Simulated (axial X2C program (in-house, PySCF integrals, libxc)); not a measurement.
## Run report: BhF⁻, relativistic diatomic calculation

- system: BhF⁻, single determinant with Ω = 5/2.
- method: HF, two-component X2C with atomic mean-field Coulomb and Gaunt terms, Bh dyall-acv3z, F dyall-av3z (cores contracted) (axial X2C program (in-house, PySCF integrals, libxc))

## What the run reported

- outcome: not converged in a step after the SCF shown
- hardware: 1 thread of Intel Xeon (Sapphire Rapids), 10 GiB of memory available, shared host
- wall time: 8 s

## Diagnosis

The SCF whose log is shown converged, but a later step did not. The run therefore gave no full result. Hartree–Fock lacks correlation, so it usually binds too weakly.

## Input file
```
{"zs": [107, 9], "q": -1, "bas": ["dyall-acv3z", "dyall-av3z"], "levels": ["PBE0", "HF", "r2SCAN"], "cc": true, "r0": 2.05, "thr": -1.0, "nmax": 90, "npts": 10, "nst": 2, "ntry": 6}
```

The line is the task of a batch: nuclear charges, charge, bases, the levels to run, a first guess of the distance and further settings. This report covers HF with spin-orbit coupling. The log is that of the reference distance 2.042 Å.

Launched within a batch (the task file carries these settings):
```bash
python <driver script> task.json out
```

## Log
```
two-component X2C + atomic mean field  HF
basis functions 284  fitting functions 1267  grid points 5076
iter        total energy     max residual
   1     -41797.811565565     1.56e+00
   2     -41797.871927154     1.81e-02
   3     -41797.876082258     7.68e-03
   4     -41797.877946216     6.24e-03
   5     -41797.879184974     6.03e-03
   6     -41797.880759062     4.92e-03
   7     -41797.882014143     3.57e-03
   8     -41797.882881142     1.90e-03
   9     -41797.883154331     1.17e-03
  10     -41797.883320005     7.62e-04
  11     -41797.883494085     6.77e-04
  12     -41797.883637996     5.30e-04
  13     -41797.883713779     3.66e-04
  14     -41797.883757490     2.12e-04
  15     -41797.883775564     1.35e-04
  16     -41797.883782354     7.59e-05
  17     -41797.883783269     2.62e-05
  18     -41797.883783331     1.28e-05
  19     -41797.883783344     8.43e-06
  20     -41797.883783349     6.12e-06
  21     -41797.883783351     3.73e-06
  22     -41797.883783352     2.07e-06
converged
one-electron -56832.59884836  Coulomb 15490.91593381  exact exchange -653.00082142  xc functional 0.00000000  nuclear repulsion 249.55810681  atomic mean-field constant -52.75815420
```

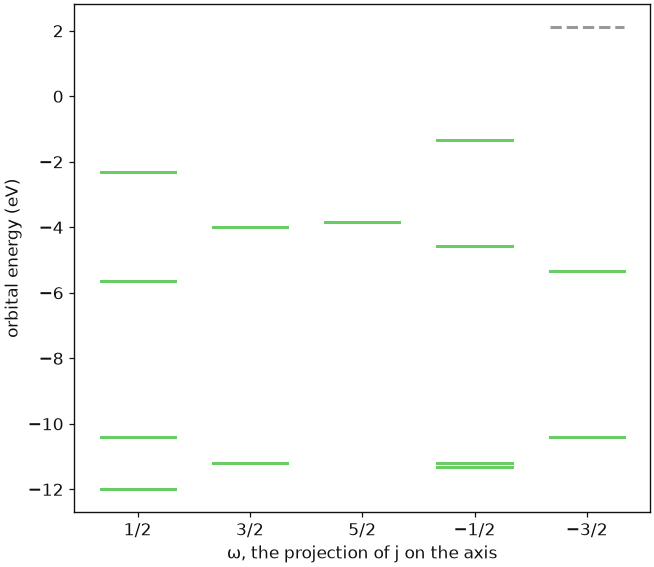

Fig. 1: Orbital energies near the frontier at 2.04 Å, filled (solid) and empty (dashed). The highest filled spinor (−1/2; 65 % Bh s, 17 % Bh p) lies at −1.34 eV, the lowest empty one (−3/2; 100 % Bh p) at 2.10 eV.
